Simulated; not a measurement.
The input:

```
crystal:
  lattice:
    - [4.2144062031, 0.0, 0.0]
    - [0.0, 4.2144062031, 0.0]
    - [0.0, 0.0, 4.2144062031]
  atoms:
    - { symbol: Be, position: [0.0, 0.0, 0.0] }
    - { symbol: Se, position: [0.0, 0.5, 0.5] }
    - { symbol: Se, position: [0.5, 0.0, 0.5] }
    - { symbol: Se, position: [0.5, 0.5, 0.0] }
basis:
  ecutwfc: 420
kpoints:
  mp_grid: { grid: [12, 12, 12] }
  band_path:
    path:
      - [[0.0, 0.0, 0.0], [0.0, 0.5, 0.0], [0.5, 0.5, 0.0], [0.0, 0.0, 0.0], [0.5, 0.5, 0.5], [0.0, 0.5, 0.0]]
      - [[0.5, 0.5, 0.5], [0.5, 0.5, 0.0]]
    npoints: 14
hamiltonian:
  xc: pbe
scf:
  occupations: { method: gaussian, width: 0.1 }
  n_extra_bands: 10
output:
  forces: true
  stress: true
  eigenvalues: true
  populations: true
  dos: { projected: true, de: 0.02, nscf_kmesh: { grid: [15, 15, 15] } }
  bader: true
  write_density: true
  write_potential: true
  elf: true
  volumetric_format: npy
```

Run as:
```bash
dft run input.yaml --threads 1 --pin off --max-ram 2560MiB --backend cpu --events-out ev --progress --plain --runs-dir out
```

Predict the main features of the band structure and density of states. The path is Γ–X–M–Γ–R–X|R–M.

A metal: 3 bands cross the Fermi level along this path. Bands cross the Fermi level on every line of the path. At M the nearest levels lie 2.58 eV below and 1.25 eV above the Fermi level. The density of states at the Fermi level isn't well fixed here: it changes fast, and within 0.3 eV it runs from 1.7 to 3.6 per eV and cell.

The structure is an invented one, so it need not be a known or stable phase.

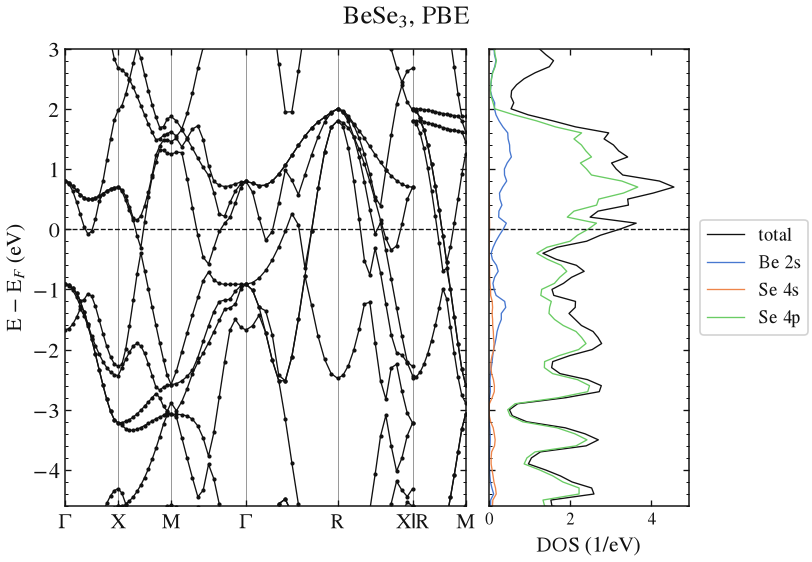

Band structure and density of states. Energies are counted from the Fermi level. The partial curves are projected on Löwdin-orthogonalised atomic shells.

Run time: the PBE single point behind this (4 atoms in its input) took 36 s of wall time on one thread of Arm Neoverse V2, with a peak memory of 0.46 GiB. The host was shared with other jobs. The program was a development build.
